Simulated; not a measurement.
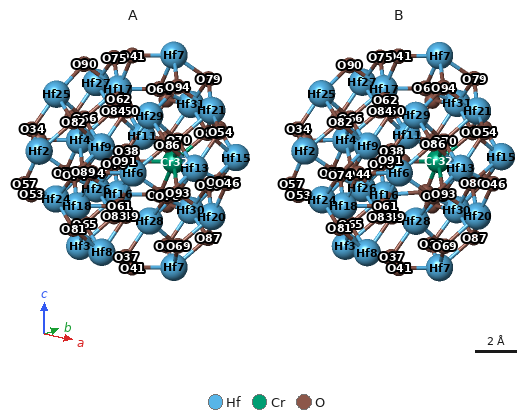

Two geometries of a defect cell of composition Hf$_{31}$CrO$_{64}$ (cell charge +1), drawn at one scale. One is the start of a relaxation, the other its converged end. A ball-and-stick model of the atoms within 5.8 Å of the atom that moves most (axes of the cell of the calculation (origin shifted)), seen slightly off an axis.

Computed with DFT, PBEsol, PAW, plane waves. Set-up: plane-wave cutoff 420 eV; k-point mesh 1 × 1 × 1; mesh shifted by (0.25, 0.25, 0.25); collinear spin; atoms relaxed in a fixed cell; force threshold 0.03 eV/Å; at most 80 steps.

> Which geometry has the lower energy?

Structure B is the relaxed one. The energy falls by 2.234 eV per cell of the calculation in 7 geometry steps. The largest force component goes from 1.9 to 0.0099 eV/Å. An O atom moves most: 0.22 Å roughly along [3 1 0]. Largest moves by element: O 0.22 Å, Cr 0.17 Å, Hf 0.07 Å. The lattice vectors keep their values. Some distances before and after: Cr–O 2.037 → 1.752 Å, Cr–O 2.075 → 1.805 Å, Cr–O 2.148 → 1.907 Å, Hf–O 2.018 → 2.197 Å. Bond angles that change, for instance: Hf–O–Hf 147.5° → 139.2°, Hf–O–Cr 102.8° → 109.9°, Hf–O–Hf 108.6° → 101.6°.

Limits of the set-up: the cell is charged, on a uniform background, and energies carry no finite-size correction.

Cost: the PBEsol relaxation behind this (96 atoms in its input) took 17 s (wall time) on one NVIDIA GB200 GPU, with 8 threads of Arm Neoverse V2. Launch command: `dft run in.yaml --threads 8 --pin off --max-ram 118750MiB --runs-dir r --events-out ev --progress --plain --backend cuda --devices 0, --max-vram 170GiB`. The host was shared with other jobs. The program was a development build.
